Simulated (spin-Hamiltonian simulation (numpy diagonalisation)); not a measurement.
# A spin-3/2 vacancy: resonance fields against angle

Each point is a computed resonance of a vacancy with spin 3/2 at 9.4 GHz for one direction of the field in the zx plane; larger points absorb more strongly. Spin S = 3/2; g = 2.0036; D = 18.6 MHz. Nuclei are left out.

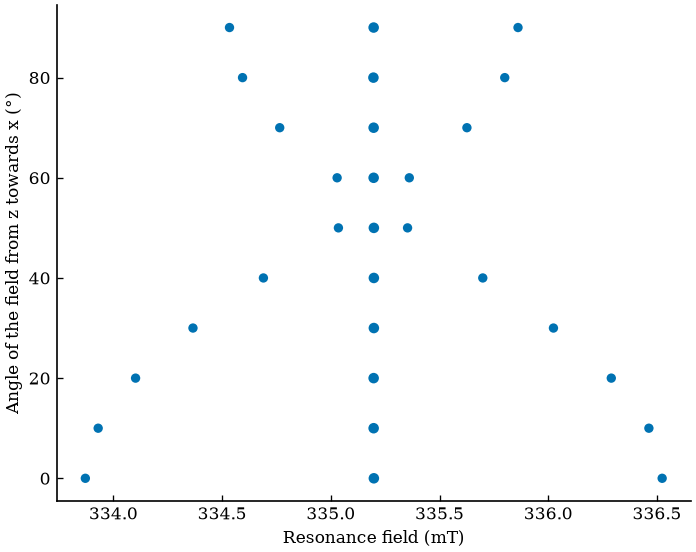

A spin of 3/2 has three allowed transitions in a strong field. With the field along z the lines run from 333.9 to 336.5 mT. Among the angles drawn the pattern is narrowest at 50°, near the magic angle of 54.7° at which 3 cos²θ − 1, and with it the first-order shift by D, vanishes.
